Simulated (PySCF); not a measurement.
**Run report: C7H9Cl, NMR shielding calculation**

C7H9Cl, computed with GIAO KT3/IGLO-II NMR shielding, non-relativistic, gas phase (PySCF 2.14.0).

The geometry comes from this level: GFN2-xTB. It belongs to a series of runs on one base structure; here: KT3/IGLO-II; damp 0.3. Figures and captions count atoms from 1; the log counts them from 0 in places.

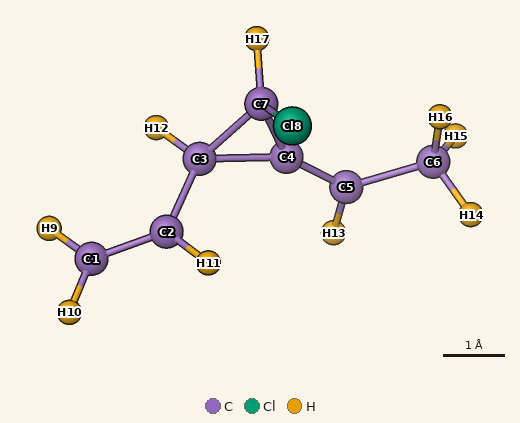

Figure 1. The input geometry (ball-and-stick view, seen at a tilt; atoms are numbered from 1 in the order of the input). Bond lengths as drawn: C–C 1.31 to 1.53 Å, C–Cl 1.77 Å and C–H 1.08 to 1.09 Å.

### Input file
```
{"job": {"kind": "nmr", "xc": "KT3", "basis": "IGLO-II", "pop": false, "scf": {"damp": 0.3}}, "charge": 0, "multiplicity": 1}
C     -3.170576    -0.297386     0.042131
C     -1.945569     0.030067     0.416189
C     -0.869612     0.379374    -0.526723
C      0.524157     0.003222    -0.208939
C      1.410868    -0.936449     0.012992
C      2.809945    -0.670107     0.464194
C      0.189125     1.419580    -0.159162
Cl     0.111977     2.248137     1.400151
H     -3.458760    -0.326577    -0.996123
H     -3.933253    -0.551020     0.757278
H     -1.672092     0.052185     1.461771
H     -1.173187     0.374335    -1.569290
H      1.143158    -1.974201    -0.142093
H      3.001095    -1.189588     1.402312
H      3.519624    -1.043615    -0.273312
H      2.972502     0.394328     0.608826
H      0.533601     2.099746    -0.926994
```

The first line tells a small driver script what to run in PySCF; the rest is the geometry in Å.

Hardware: 1 CPU thread, shared host.

Run as:
```bash
OMP_NUM_THREADS=1 python <driver script> task.json out
```

### The program's output
```
damping 0.30 in the first 6 cycles
final grid: 138552 points
cycle   1  E = -739.8425660246  dE =  8.908e-01  |g| = 5.663e-01  |ddm| = 3.488e+00
cycle   2  E = -739.8988879224  dE = -5.632e-02  |g| = 3.437e-01  |ddm| = 8.298e-01
cycle   3  E = -739.9106538812  dE = -1.177e-02  |g| = 2.673e-01  |ddm| = 5.377e-01
cycle   4  E = -739.9076221447  dE =  3.032e-03  |g| = 2.854e-01  |ddm| = 4.839e-01
cycle   5  E = -739.8861091097  dE =  2.151e-02  |g| = 4.012e-01  |ddm| = 5.719e-01
cycle   6  E = -739.6413750258  dE =  2.447e-01  |g| = 1.017e+00  |ddm| = 1.164e+00
cycle   7  E = -738.2057720699  dE =  1.436e+00  |g| = 2.493e+00  |ddm| = 3.102e+00
cycle   8  E = -739.9232461707  dE = -1.717e+00  |g| = 1.550e-01  |ddm| = 2.441e+00
cycle   9  E = -739.9250245023  dE = -1.778e-03  |g| = 1.331e-01  |ddm| = 2.571e-01
cycle  10  E = -739.9298095540  dE = -4.785e-03  |g| = 2.376e-02  |ddm| = 1.417e-01
cycle  11  E = -739.9299323884  dE = -1.228e-04  |g| = 9.585e-03  |ddm| = 2.361e-02
cycle  12  E = -739.9299558896  dE = -2.350e-05  |g| = 2.403e-03  |ddm| = 9.139e-03
cycle  13  E = -739.9299571198  dE = -1.230e-06  |g| = 9.319e-04  |ddm| = 3.061e-03
cycle  14  E = -739.9299573311  dE = -2.113e-07  |g| = 2.553e-04  |ddm| = 1.052e-03
cycle  15  E = -739.9299573474  dE = -1.623e-08  |g| = 5.875e-05  |ddm| = 4.065e-04
cycle  16  E = -739.9299573482  dE = -7.897e-10  |g| = 1.775e-05  |ddm| = 6.755e-05
converged SCF energy = -739.9299573482

GIAO shielding tensors (ppm)
atom      isotropic    diamagn.    paramagn.     s11        s22        s33       span
  0 C       81.880     253.698    -171.818    -16.927     98.139    164.429    181.355
  1 C       57.409     253.589    -196.181    -49.007     65.603    155.630    204.636
  2 C      156.396     254.605     -98.209    126.513    140.306    202.369     75.856
  3 C       65.602     261.687    -196.085     -3.963     26.638    174.132    178.095
  4 C       70.844     258.001    -187.157    -19.153     68.163    163.522    182.675
  5 C      169.628     246.603     -76.974    155.994    165.207    187.684     31.689
  6 C      148.234     252.202    -103.968    108.608    134.456    201.636     93.028
  7 Cl     828.052    1152.313    -324.262    653.164    739.510   1091.481    438.317
  8 H       27.067      31.767      -4.700     23.514     26.459     31.227      7.713
  9 H       27.146      29.584      -2.438     23.811     26.346     31.282      7.471
 10 H       26.307      32.178      -5.871     23.249     24.457     31.216      7.968
 11 H       29.809      33.020      -3.211     24.732     28.275     36.419     11.687
 12 H       26.021      33.649      -7.628     23.295     26.002     28.767      5.472
 13 H       30.267      29.010       1.257     26.885     27.957     35.960      9.075
 14 H       30.368      28.464       1.903     26.692     27.889     36.522      9.830
 15 H       29.979      30.380      -0.401     25.476     31.410     33.051      7.575
 16 H       28.129      30.717      -2.588     21.704     26.712     35.971     14.268
```

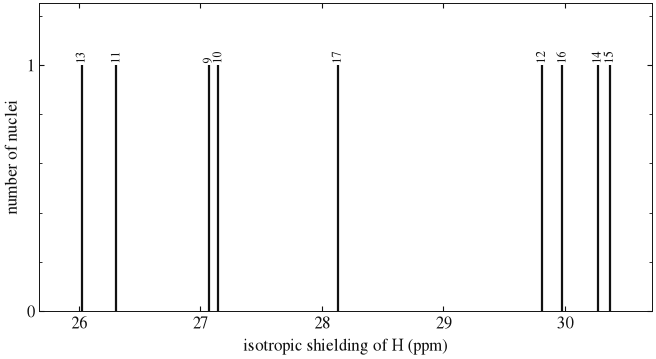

Figure 2. Isotropic shieldings of the hydrogen nuclei in this fixed geometry, labelled by atom number; shielding grows to the right, so chemical shift grows to the left. The least shielded is H13 (26.0 ppm), the most shielded H15 (30.4 ppm).

### Key numbers

| quantity | value |
| --- | --- |
| outcome | converged |
| total energy | −739.929957 hartree |
| HOMO | −5.96 eV |
| LUMO | −1.44 eV |
| dipole moment | 1.72 D |
| isotropic shielding, C | 57.4 to 169.6 ppm |
| isotropic shielding, Cl | 828.1 ppm |
| isotropic shielding, H | 26.0 to 30.4 ppm |
| wall time | 44 s |
| peak memory | 0.79 GiB |

### Remarks

Settings chosen away from the usual ones: KT3/IGLO-II; damp 0.3.

Hardware: one thread of Arm Neoverse V2. The machine was shared with other jobs.
